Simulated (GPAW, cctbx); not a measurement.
# Convergence of structure factors with the cutoff: KTaO₃

KTaO₃ in the cubic space group Pm3̄m, with a = 4.030 Å. Three structure factors of the conventional cell, by PBE in GPAW, with cutoffs from 300 eV to 750 eV on a 5 × 5 × 5 mesh. The cell and the atoms were relaxed with PBE first.

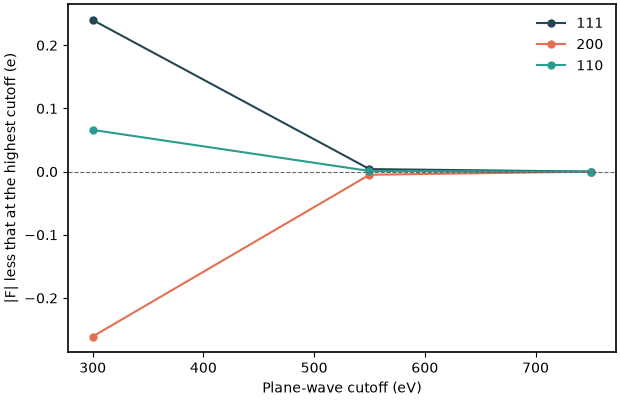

At 300 eV the worst of the three is off by 0.261 e from the last run. From 550 eV on, all three stay within 0.005 e of it. Bonding changes these structure factors by 0.96, 0.64 and 0.51 e.

Unless a measurement is named, the values are calculated.

Wall times of the underlying runs (KTaO3), on shared hosts:

| program | run | level | atoms | k-mesh | cutoff | hardware | runs | wall time |
| --- | --- | --- | --- | --- | --- | --- | --- | --- |
| GPAW | SCF and density | PBE | 5 | 5×5×5 | 550 eV | 4 MPI ranks of Arm Neoverse V2 | 1 | 7.9 s |
| cctbx | structure factors | – | – | – | – | 1 thread of Arm Neoverse V2 | 3 | 0.23 to 0.26 s each |
| GPAW | SCF and density | PBE | 5 | 5×5×5 | 300 eV | 4 MPI ranks of Arm Neoverse V2 | 1 | 5.4 s |
| GPAW | SCF and density | PBE | 5 | 5×5×5 | 750 eV | 4 MPI ranks of Arm Neoverse V2 | 1 | 9.2 s |

Each time is that of one step. Some steps read the files of earlier runs, which need not all be listed here.
